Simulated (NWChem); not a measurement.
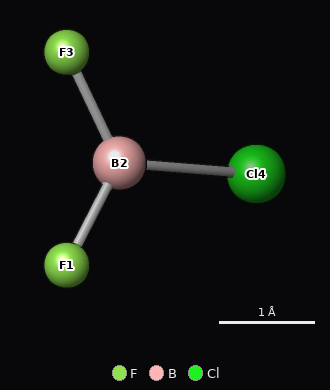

Figure 1. The structure (ball-and-stick view, seen at a tilt; atoms are numbered from 1 in the order of the input). Bond lengths as drawn: B–Cl 1.74 Å and B–F 1.31 Å.

**NMR shielding calculation, with input and output: BClF₂ (part 1 of 4)**

System: BClF₂.
Method: B97/pcseg-1, RKS (NWChem 7.3.0).

The geometry comes from this level: PBE0-D4/def2-TZVP.

The input
```
start calc
title "BClF2"
memory 2200 mb

geometry noautosym nocenter noautoz
  F     -0.173700    -1.254300    -0.546300
  B     -0.067100    -0.041300    -0.062000
  F     -1.011600     0.830100    -0.317700
  Cl     1.307900     0.405300     0.905700
end

basis spherical bse
  * library pcseg-1
end

dft
  xc becke97
  grid fine
  convergence energy 1e-06
  direct
  mulliken
end

property
  shielding
end

task dft property
```

Run on 1 thread of Intel Xeon (Granite Rapids), 64 GiB of memory available, shared host.

Launch command:
```bash
nwchem calc.nw > calc.out
```

The program's output
```
Northwest Computational Chemistry Package (NWChem) 7.3.0
             --------------------------------------------------------

           Job information
           ---------------

    nwchem branch   = 7.3.0
    use scalapack   = T
    input           = calc.nw
    prefix          = calc.
    data base       = ./calc.db
    status          = startup
    nproc           =        1

           Memory information
           ------------------

    heap     =     72089598 doubles =      550.0 Mbytes
    stack    =     72089595 doubles =      550.0 Mbytes
    global   =    144179200 doubles =     1100.0 Mbytes (distinct from heap & stack)
    total    =    288358393 doubles =     2200.0 Mbytes
    verify   = yes
    hardfail = no

           Directory information
           ---------------------

  0 permanent = .
  0 scratch   = .

                                NWChem Input Module
                                -------------------

                                       BClF2
                                       -----

 Scaling coordinates for geometry "geometry" by  1.889725989
 (inverse scale =  0.529177249)

                             Geometry "geometry" -> ""
                             -------------------------

 Output coordinates in angstroms (scale by  1.889725989 to convert to a.u.)

  No.       Tag          Charge          X              Y              Z
 ---- ---------------- ---------- -------------- -------------- --------------
    1 F                    9.0000    -0.17370000    -1.25430000    -0.54630000
    2 B                    5.0000    -0.06710000    -0.04130000    -0.06200000
    3 F                    9.0000    -1.01160000     0.83010000    -0.31770000
    4 Cl                  17.0000     1.30790000     0.40530000     0.90570000

      Atomic Mass
      -----------

      F                 18.998400
      B                 11.009310
      Cl                34.968850

 Effective nuclear repulsion energy (a.u.)     142.1363110488

            Nuclear Dipole moment (a.u.)
            ----------------------------
        X                 Y               Z
 ---------------- ---------------- ----------------
    21.2237015503     5.4155767381    13.8155977299

            XYZ format geometry
            -------------------
     4
 geometry
 F                    -0.17370000    -1.25430000    -0.54630000
 B                    -0.06710000    -0.04130000    -0.06200000
 F                    -1.01160000     0.83010000    -0.31770000
 Cl                    1.30790000     0.40530000     0.90570000

 ==============================================================================
                                internuclear distances
 ------------------------------------------------------------------------------
       center one      |      center two      | atomic units |  angstroms
 ------------------------------------------------------------------------------
    2 B                |   1 F                |     2.47639  |     1.31045
    3 F                |   2 B                |     2.47605  |     1.31027
    4 Cl               |   2 B                |     3.28754  |     1.73969
 ------------------------------------------------------------------------------
                         number of included internuclear distances:          3
 ==============================================================================

 ==============================================================================
                                 internuclear angles
 ------------------------------------------------------------------------------
        center 1       |       center 2       |       center 3       |  degrees
 ------------------------------------------------------------------------------
    1 F                |   2 B                |   3 F                |   119.00
    1 F                |   2 B                |   4 Cl               |   120.50
    3 F                |   2 B                |   4 Cl               |   120.50
 ------------------------------------------------------------------------------
                            number of included internuclear angles:          3
 ==============================================================================

 Summary of "ao basis" -> "" (spherical)
 ------------------------------------------------------------------------------
       Tag                 Description            Shells   Functions and Types
 ---------------- ------------------------------  ------  ---------------------
 *                          pcseg-1                   on all atoms

                              NWChem Property Module
                              ----------------------

                                       BClF2

  itol2e modified to match energy
  convergence criterion.

                                 NWChem DFT Module
                                 -----------------

                                       BClF2

                      Basis "ao basis" -> "ao basis" (spherical)
                      -----
  [basis functions not shown]

 Summary of "ao basis" -> "ao basis" (spherical)
 ------------------------------------------------------------------------------
       Tag                 Description            Shells   Functions and Types
 ---------------- ------------------------------  ------  ---------------------
 F                          pcseg-1                  6       14   3s2p1d
 B                          pcseg-1                  6       14   3s2p1d
 Cl                         pcseg-1                  8       18   4s3p1d

 Summary of "ao basis" -> "ao basis" (spherical)
 ------------------------------------------------------------------------------
       Tag                 Description            Shells   Functions and Types
 ---------------- ------------------------------  ------  ---------------------
 F                          pcseg-1                  6       14   3s2p1d
 B                          pcseg-1                  6       14   3s2p1d
 Cl                         pcseg-1                  8       18   4s3p1d

  Caching 1-el integrals
  itol2e modified to match energy
  convergence criterion.

            General Information
            -------------------
          SCF calculation type: DFT
          Wavefunction type:  closed shell.
          No. of atoms     :     4
          No. of electrons :    40
           Alpha electrons :    20
            Beta electrons :    20
          Charge           :     0
          Spin multiplicity:     1
          Use of symmetry is: off; symmetry adaption is: off
          Maximum number of iterations:  50
          This is a Direct SCF calculation.
          AO basis - number of functions:    60
                     number of shells:    26
          Convergence on energy requested:  1.00D-07
          Convergence on density requested:  1.00D-05
          Convergence on gradient requested:  5.00D-04

              XC Information
              --------------
                    Becke 1997 Method XC Potential
                     Hartree-Fock (Exact) Exchange  0.194
                    Becke 1997 Exchange Functional  1.000
                  Becke 1997 Correlation Potential  1.000

             Grid Information
             ----------------
          Grid used for XC integration:  fine
          Radial quadrature: Mura-Knowles
          Angular quadrature: Lebedev.
          Tag              B.-S. Rad. Rad. Pts. Rad. Cut. Ang. Pts.
          ---              ---------- --------- --------- ---------
          F                   0.50       70           8.0       590
          B                   0.85       70           8.0       590
          Cl                  1.00      123           8.0       770
          Grid pruning is: on
          Number of quadrature shells:   333
          Spatial weights used:  Erf1

          Convergence Information
          -----------------------
          Convergence aids based upon iterative change in
          total energy or number of iterations.
          Levelshifting, if invoked, occurs when the
          HOMO/LUMO gap drops below (HL_TOL):  1.00D-02
          DIIS, if invoked, will attempt to extrapolate
          using up to (NFOCK): 10 stored Fock matrices.

                    Damping( 0%)  Levelshifting(0.5)       DIIS
                  --------------- ------------------- ---------------
          dE  on:    start            ASAP                start
          dE off:    2 iters         50 iters            50 iters

      Screening Tolerance Information
      -------------------------------
          Density screening/tol_rho:  1.00D-11
          AO Gaussian exp screening on grid/accAOfunc:  16
          CD Gaussian exp screening on grid/accCDfunc:  20
          XC Gaussian exp screening on grid/accXCfunc:  20
          Schwarz screening/accCoul:  1.00D-08

      Superposition of Atomic Density Guess
      -------------------------------------

 Sum of atomic energies:        -682.65641839

      Non-variational initial energy
      ------------------------------

 Total energy =    -683.635596
 1-e energy   =   -1228.028254
 2-e energy   =     402.256347
 HOMO         =      -0.458348
 LUMO         =       0.095189

   Time after variat. SCF:      0.2

     ---------------------------------------------
      Total Density - Mulliken Population Analysis
     ---------------------------------------------

    Atom       Charge   Shell Charges
 -----------   ------   -------------------------------------------------------
    1 F    9     9.43   2.00  0.97  0.93  3.59  1.94  0.01
    2 B    5     3.78   2.00  0.55  0.11  0.91  0.08  0.13
    3 F    9     9.43   2.00  0.97  0.93  3.59  1.94  0.01
    4 Cl  17    17.35   2.00  2.00  1.21  0.72  5.99  3.90  1.52  0.02
   Time prior to 1st pass:      0.2

 Grid_pts file          = ./calc.gridpts.0
 Record size in doubles =  12289        No. of grid_pts per rec  =   3070
 Max. records in memory =     93        Max. recs in file   = *********

           Memory utilization after 1st SCF pass:
           Heap Space remaining (MW):       37.39            37387062
          Stack Space remaining (MW):       72.09            72089140

   convergence    iter        energy       DeltaE   RMS-Dens  Diis-err    time
 ---------------- ----- ----------------- --------- --------- ---------  ------
 d= 0,ls=0.0,diis     1   -684.6083303594 -8.27D+02  1.81D-02  8.03D-01     0.7
 d= 0,ls=0.0,diis     2   -684.5744153343  3.39D-02  9.08D-03  1.38D+00     1.3
 d= 0,ls=0.0,diis     3   -684.6970855982 -1.23D-01  1.43D-03  1.83D-02     2.1
 d= 0,ls=0.0,diis     4   -684.6981560526 -1.07D-03  7.11D-04  3.21D-03     2.6
 d= 0,ls=0.0,diis     5   -684.6984976409 -3.42D-04  1.91D-04  1.45D-04     3.1
  Resetting Diis
 d= 0,ls=0.0,diis     6   -684.6985198654 -2.22D-05  2.31D-05  1.47D-06     3.6
 d= 0,ls=0.0,diis     7   -684.6985200499 -1.84D-07  9.15D-06  1.15D-07     4.1
 d= 0,ls=0.0,diis     8   -684.6985200553 -5.40D-09  4.52D-06  7.39D-08     4.6

         Total DFT energy =     -684.698520055306
      One electron energy =    -1229.574862318109
           Coulomb energy =      455.921373268682
    Exchange-Corr. energy =      -53.181342054663
 Nuclear repulsion energy =      142.136311048785

 Numeric. integr. density =       40.000000062535

     Total iterative time =      4.4s

                       DFT Final Molecular Orbital Analysis
                       ------------------------------------

 Vector    1  Occ=2.000000D+00  E=-1.014708D+02
              MO Center=  1.3D+00,  4.1D-01,  9.1D-01, r^2= 3.1D-03
   Bfn.  Coefficient  Atom+Function         Bfn.  Coefficient  Atom+Function
  ----- ------------  ---------------      ----- ------------  ---------------
    43      0.997600  4 Cl s

 Vector    2  Occ=2.000000D+00  E=-2.469683D+01
              MO Center= -1.0D+00,  7.9D-01, -3.2D-01, r^2= 1.1D-01
   Bfn.  Coefficient  Atom+Function         Bfn.  Coefficient  Atom+Function
  ----- ------------  ---------------      ----- ------------  ---------------
    29      0.983562  3 F  s                  1     -0.138425  1 F  s
    30      0.031943  3 F  s

 Vector    3  Occ=2.000000D+00  E=-2.469678D+01
              MO Center= -1.9D-01, -1.2D+00, -5.4D-01, r^2= 1.1D-01
   Bfn.  Coefficient  Atom+Function         Bfn.  Coefficient  Atom+Function
  ----- ------------  ---------------      ----- ------------  ---------------
     1      0.983567  1 F  s                 29      0.138458  3 F  s
     2      0.031976  1 F  s

 Vector    4  Occ=2.000000D+00  E=-9.473754D+00
              MO Center=  1.3D+00,  4.0D-01,  9.0D-01, r^2= 6.6D-02
   Bfn.  Coefficient  Atom+Function         Bfn.  Coefficient  Atom+Function
  ----- ------------  ---------------      ----- ------------  ---------------
    44      1.033953  4 Cl s                 43     -0.313817  4 Cl s
    45      0.025463  4 Cl s

 Vector    5  Occ=2.000000D+00  E=-7.234015D+00
              MO Center=  1.3D+00,  4.1D-01,  9.1D-01, r^2= 5.8D-02
   Bfn.  Coefficient  Atom+Function         Bfn.  Coefficient  Atom+Function
  ----- ------------  ---------------      ----- ------------  ---------------
    47      0.786091  4 Cl px                49      0.553200  4 Cl pz
    48      0.255331  4 Cl py

 Vector    6  Occ=2.000000D+00  E=-7.227661D+00
              MO Center=  1.3D+00,  4.1D-01,  9.1D-01, r^2= 5.8D-02
   Bfn.  Coefficient  Atom+Function         Bfn.  Coefficient  Atom+Function
  ----- ------------  ---------------      ----- ------------  ---------------
    49      0.820683  4 Cl pz                47     -0.484984  4 Cl px
    48     -0.284963  4 Cl py

 Vector    7  Occ=2.000000D+00  E=-7.225968D+00
              MO Center=  1.3D+00,  4.1D-01,  9.1D-01, r^2= 5.8D-02
   Bfn.  Coefficient  Atom+Function         Bfn.  Coefficient  Atom+Function
  ----- ------------  ---------------      ----- ------------  ---------------
    48      0.918444  4 Cl py                47     -0.369205  4 Cl px
    49      0.100726  4 Cl pz

 Vector    8  Occ=2.000000D+00  E=-6.911223D+00
              MO Center= -6.7D-02, -4.1D-02, -6.2D-02, r^2= 4.1D-02
   Bfn.  Coefficient  Atom+Function         Bfn.  Coefficient  Atom+Function
  ----- ------------  ---------------      ----- ------------  ---------------
    15      0.994353  2 B  s                 16      0.030440  2 B  s

 Vector    9  Occ=2.000000D+00  E=-1.282078D+00
              MO Center= -5.4D-01, -1.9D-01, -3.9D-01, r^2= 1.3D+00
   Bfn.  Coefficient  Atom+Function         Bfn.  Coefficient  Atom+Function
  ----- ------------  ---------------      ----- ------------  ---------------
     2      0.348089  1 F  s                 30      0.349355  3 F  s
     3      0.331222  1 F  s                 31      0.332328  3 F  s
     1     -0.169165  1 F  s                 29     -0.169771  3 F  s
    16      0.140697  2 B  s                 15     -0.091620  2 B  s
     5      0.069470  1 F  py                18     -0.065443  2 B  px
```

Timing: the NWChem run behind this (4 atoms in its input) needed 15 s of wall time on one thread of Intel Xeon 6975P-C (Granite Rapids). The machine was shared with other jobs.
